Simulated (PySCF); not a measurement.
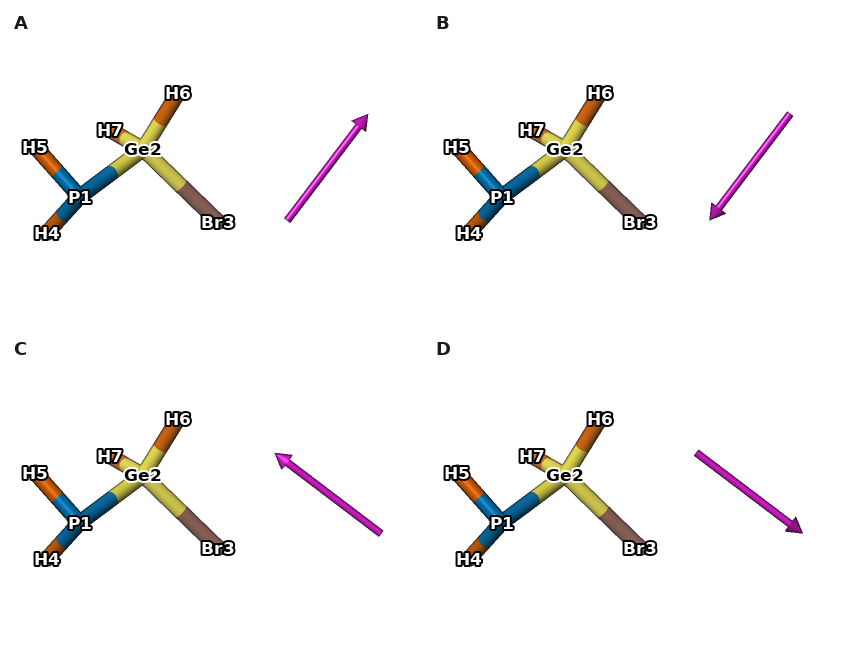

The same molecule four times, each with an arrow. Computed geometry: PBE0-D3(BJ)/def2-SVP optimisation. No frequency run is at hand to confirm it as a minimum. Level of theory: PBE0/pcSseg-2, gas phase (PySCF 2.14.0).

Which arrow points along the dipole moment, from the negative to the positive end?

C. The dipole moment is 2.23 D; it points from the side of Br3 to the side of H5 (the outermost atoms at the two ends).

Cost: the PBE0/pcSseg-2 NMR shielding run behind this (7 atoms in its input) took 20 s of wall time on one thread of Arm Neoverse V2, with a peak memory of 1 GiB. The host was shared with other jobs, which can slow a run.
